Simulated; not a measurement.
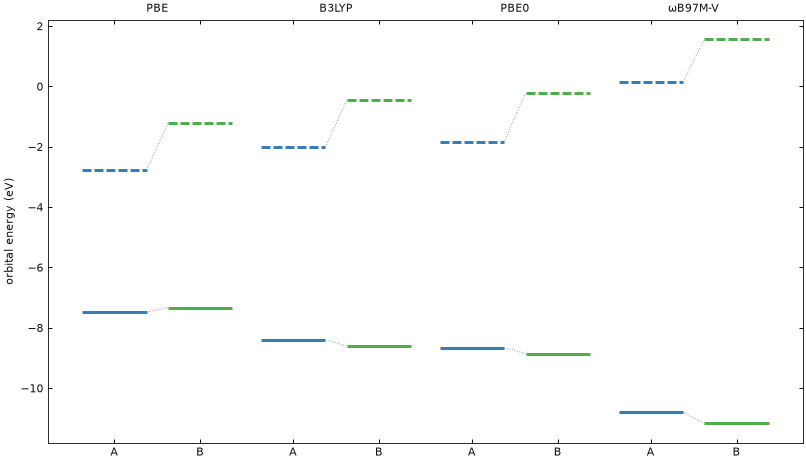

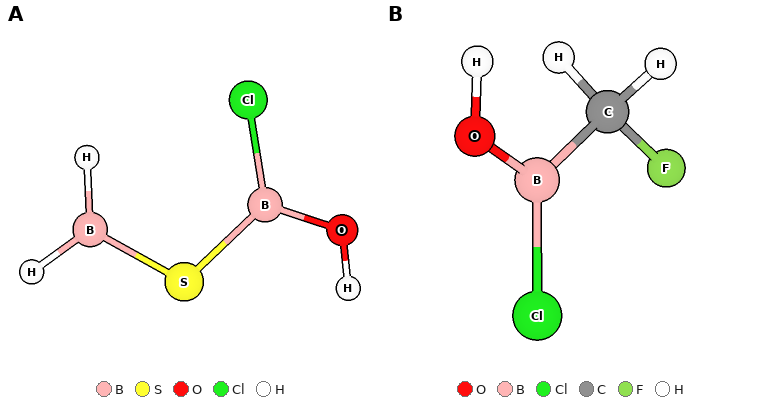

One change: A, B₂H₃SOCl (SMILES BSB(O)Cl), becomes B, CH₃BClFO (SMILES OB(Cl)CF). BH₂S (bound through S) on B is replaced by CH₂F (bound through C). HOMO (solid) and LUMO (dashed) computed in def2-TZVPP at PBE0-D4/def2-TZVP geometries, both minima by their frequencies, gas phase. Empty levels above zero depend strongly on the basis.

> What does the change do to HOMO and LUMO?

PBE: the HOMO rises by 0.15 eV, the LUMO rises by 1.55 eV, and the separation goes from 4.70 to 6.10 eV. B3LYP: the HOMO falls by 0.22 eV, the LUMO rises by 1.57 eV, and the separation goes from 6.37 to 8.16 eV. PBE0: the HOMO falls by 0.20 eV, the LUMO rises by 1.62 eV, and the separation goes from 6.81 to 8.63 eV. ωB97M-V: the HOMO falls by 0.37 eV, the LUMO rises by 1.42 eV, and the separation goes from 10.94 to 12.73 eV.

> Do the functionals agree on the effect?

Not on every direction; the HOMO shift lies between −0.37 and 0.15 eV and the LUMO shift between 1.42 and 1.62 eV, while the separations themselves differ by up to 6.6 eV between functionals.

Known limits of this run: one conformer of each flexible molecule.
